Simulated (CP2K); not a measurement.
**MNDOD run of AlHBrOF (SMILES [OH][Al]([F])[Br])**

Aim: the vertical ionisation energy of AlHBrOF at MNDOD, from 2 runs. 

The results are computed with CP2K 2026.2.

## (1) The molecule

AlHBrOF: 5 atoms, total charge 0, spin state singlet. As SMILES, `[OH][Al]([F])[Br]`. The shape comes from GFN2-xTB, which is rough for such elements, and wasn't checked as a minimum. This is one conformer, not always the lowest.

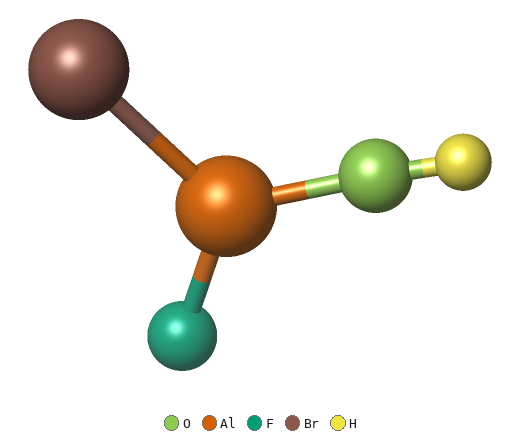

Viewed from a chosen angle; oxygen green, aluminium orange, fluorine teal, bromine brown, hydrogen yellow.

## (2) Energy and forces at MNDOD

Contents of molecule.xyz:

```xyz
5

O      0.384650     1.074180     0.307760
Al    -0.017500    -0.438930    -0.141560
F      1.127270    -1.519850    -0.617450
Br    -2.160360    -1.054750    -0.110000
H      0.665940     1.939340     0.561250
```

Contents of run.inp:

```
&global
  project_name run
  run_type ENERGY_FORCE
  print_level MEDIUM
&end global

&force_eval
  method QUICKSTEP
  &dft
    charge 0
    multiplicity 1
    &qs
      method MNDOD
      eps_default 1.0E-10
      &se
        &coulomb
          cutoff [angstrom] 50
          rc_range [angstrom] 0
        &end coulomb
        &exchange
          cutoff [angstrom] 50
          rc_range [angstrom] 0
        &end exchange
      &end se
    &end qs
    &poisson
      periodic NONE
      poisson_solver ANALYTIC
    &end poisson
    &scf
      scf_guess ATOMIC
      eps_scf 1.0E-06
      max_scf 50
      &ot ON
        minimizer CG
        preconditioner FULL_ALL
      &end ot
      &outer_scf
        eps_scf 1.0E-06
        max_scf 5
      &end outer_scf
    &end scf
    &print
      &moments
        periodic F
        reference COM
        max_moment 1
      &end moments
      &mo_cubes
        nlumo 5
        nhomo -1
        write_cube F
      &end mo_cubes
      &hirshfeld OFF
      &end hirshfeld
    &end print
  &end dft
  &subsys
    &cell
      abc [angstrom] 19.3 19.5 17.2
      periodic NONE
    &end cell
    &topology
      coord_file_name molecule.xyz
      coord_file_format XYZ
      &center_coordinates
      &end center_coordinates
    &end topology
  &end subsys
  &print
    &forces ON
    &end forces
  &end print
&end force_eval
```

On the command line:

```console
$ OMP_NUM_THREADS=1 cp2k.psmp -i run.inp -o run.out
```

The log of the run:

```text
CP2K| version string:                                       CP2K version 2026.2
[...]
 GLOBAL| Method name                                                        CP2K
[...]
 GLOBAL| Run type                                                   ENERGY_FORCE
[...]
                             - Atoms:                                          5
[...]
                             - Spherical basis functions:                     27
[...]
 Number of electrons:                                                         24
[...]
     1 OT CG       0.15E+00    0.0     0.29557566       -37.6478958075 -3.76E+01
[...]
    24 OT CG       0.12E+00    0.0     0.00000069       -41.0967599580 -2.27E-11
  *** SCF run converged in    24 steps ***
  Core-core repulsion energy [eV]:                           1128.08701244551389
  Core Hamiltonian energy [eV]:                             -1899.94234633371411
  Two-electron integral energy [eV]:                         -692.88875317801546
  Electronic energy [eV]:                                   -2246.38672292272167
  Total energy [eV]:                                        -1118.29971047720778
  Atomic reference energy [eV]:                              1109.82681991239247
  Heat of formation [kcal/mol]:                              -195.38951362504469
[...]
 SE_DIPOLE| Moment [Debye]         -1.20302425      -2.44360606      -0.66833841
 SE_DIPOLE| Derivative [a.u.]       0.00000000       0.00000000       0.00000000
 *** WARNING in qs_scf_post_se.F:140 :: Printing of MO cube files not ***
 *** implemented for Semi-Empirical method.                           ***
 ENERGY| Total FORCE_EVAL ( QS ) energy [hartree]            -41.096759957984553
 FORCES| Atomic forces [hartree/bohr]
 FORCES|   Atom     x               y               z               |f|
 FORCES|      1  1.68083161E-02  6.41002011E-02  1.90945889E-02   6.89634584E-02
 FORCES|      2 -5.38843085E-02 -2.50744687E-03  5.03808748E-03   5.41773782E-02
 FORCES|      3  4.42930378E-02 -4.55618976E-02 -1.96416848E-02   6.65098150E-02
 FORCES|      4 -2.76024111E-03 -2.12021112E-03 -3.99833483E-04   3.50344017E-03
 FORCES|      5 -4.45680431E-03 -1.39106455E-02 -4.09115803E-03   1.51692695E-02
 FORCES| Sum     2.49800181E-16 -6.66133815E-16 -1.07552856E-16
 FORCES| Total atomic force                                       7.19515119E-16
[...]
```

Wall time 1.1 s (1 thread of Intel Xeon 6975P-C (Granite Rapids), shared host); peak memory 0.19 GiB.

## (3) The doublet cation

molecule.xyz is that of step 2.

Contents of molecule.inp:

```
&GLOBAL
  PROJECT molecule
  RUN_TYPE ENERGY_FORCE
  PRINT_LEVEL MEDIUM
&END GLOBAL

&FORCE_EVAL
  METHOD Quickstep
  &DFT
    CHARGE 1
    MULTIPLICITY 2
    UKS T
    # Quickstep
    &QS
      METHOD MNDOD
      EPS_DEFAULT 1.0E-10
      &SE
        &COULOMB
          CUTOFF [angstrom] 50
          RC_RANGE [angstrom] 0
        &END COULOMB
        &EXCHANGE
          CUTOFF [angstrom] 50
          RC_RANGE [angstrom] 0
        &END EXCHANGE
      &END SE
    &END QS
    # isolated system
    &POISSON
      PERIODIC NONE
      POISSON_SOLVER ANALYTIC
    &END POISSON
    # SCF settings
    &SCF
      SCF_GUESS ATOMIC
      EPS_SCF 1.0E-06
      MAX_SCF 150
      ADDED_MOS 4
      &DIAGONALIZATION
        ALGORITHM STANDARD
      &END DIAGONALIZATION
      &MIXING
        METHOD DIRECT_P_MIXING
        ALPHA 0.4
      &END MIXING
    &END SCF
    &PRINT
      &MOMENTS
        PERIODIC F
        REFERENCE COM
        MAX_MOMENT 1
      &END MOMENTS
      &MO ON
        ENERGIES T
        OCCUPATION_NUMBERS T
        NDIGITS 6
        &EACH
          QS_SCF 0
        &END EACH
        ADD_LAST NUMERIC
      &END MO
      &HIRSHFELD OFF
      &END HIRSHFELD
    &END PRINT
  &END DFT
  # atoms, cell and kinds
  &SUBSYS
    # box in angstrom
    &CELL
      ABC 19.3 19.5 17.2
      PERIODIC NONE
    &END CELL
    &TOPOLOGY
      COORD_FILE_NAME molecule.xyz
      COORD_FILE_FORMAT XYZ
      &CENTER_COORDINATES
      &END CENTER_COORDINATES
    &END TOPOLOGY
  &END SUBSYS
  # extra output
  &PRINT
    &FORCES ON
    &END FORCES
  &END PRINT
&END FORCE_EVAL
```

On the command line:

```console
$ OMP_NUM_THREADS=1 cp2k.psmp -i molecule.inp > molecule.out 2>&1
```

The log of the run:

```text
CP2K| version string:                                       CP2K version 2026.2
[...]
 GLOBAL| Method name                                                        CP2K
[...]
 GLOBAL| Run type                                                   ENERGY_FORCE
[...]
                             - Atoms:                                          5
[...]
                             - Spherical basis functions:                     27
[...]
 Number of electrons:                                                         12
[...]
     1 P_Mix/Diag. 0.40E+00    0.0     0.70098302       -36.9648492276 -3.70E+01
[...]
    19 DIIS/Diag.  0.19E-06    0.0     0.00000053       -40.6995206768 -1.63E-13
  *** SCF run converged in    19 steps ***
  Core-core repulsion energy [eV]:                           1128.08701244551389
  Core Hamiltonian energy [eV]:                             -1844.61789534715399
  Two-electron integral energy [eV]:                         -781.91879402592451
  Electronic energy [eV]:                                   -2235.57729236011664
  Total energy [eV]:                                        -1107.49027991460230
  Atomic reference energy [eV]:                              1109.82681991239247
  Heat of formation [kcal/mol]:                                53.88189664923940
[...]
 SE_DIPOLE| Moment [Debye]          2.28657703      -1.78142881      -0.83069352
 SE_DIPOLE| Derivative [a.u.]       0.00000000       0.00000000       0.00000000
 ENERGY| Total FORCE_EVAL ( QS ) energy [hartree]            -40.699520676813250
 FORCES| Atomic forces [hartree/bohr]
 FORCES|   Atom     x               y               z               |f|
 FORCES|      1  2.01697958E-03  4.26262954E-02  1.36892674E-02   4.48159046E-02
 FORCES|      2  1.53425704E-02  1.88589388E-02  4.49405921E-03   2.47234829E-02
 FORCES|      3  2.92203932E-02 -4.46454064E-02 -1.77126118E-02   5.62208174E-02
 FORCES|      4 -4.26928900E-02 -1.20260618E-02  7.02432628E-04   4.43599192E-02
 FORCES|      5 -3.88705317E-03 -4.81376600E-03 -1.17314747E-03   6.29744396E-03
 FORCES| Sum     2.77555756E-17  7.21644966E-16  5.55111512E-17
 FORCES| Total atomic force                                       7.24308855E-16
[...]
```

Wall time 0.99 s (1 thread of Intel Xeon 6975P-C (Granite Rapids), shared host); peak memory 0.18 GiB.

## (4) Summary of results

Level: MNDOD.

```
                                                  quantity            value
                             singlet AlHBrOF: total energy     -41.09676 Eh
                            singlet AlHBrOF: dipole moment           2.80 D
singlet AlHBrOF: heat of formation at this unrelaxed shape  -195.4 kcal/mol
                 singlet AlHBrOF: largest force on an atom       3.546 eV/Å
                              doublet cation: total energy     -40.69952 Eh
        doublet cation: HOMO energy (highest over α and β)        -17.70 eV
         doublet cation: LUMO energy (lowest over α and β)        -10.64 eV
 doublet cation: heat of formation at this unrelaxed shape    53.9 kcal/mol
                  doublet cation: largest force on an atom       2.891 eV/Å
        vertical ionisation energy (to the doublet cation)        10.809 eV
```

In words: The vertical ionisation energy comes to 10.81 eV (249 kcal/mol). The largest force (singlet AlHBrOF) is 3.55 eV/Å: the shape isn't a stationary point for this species at this level.
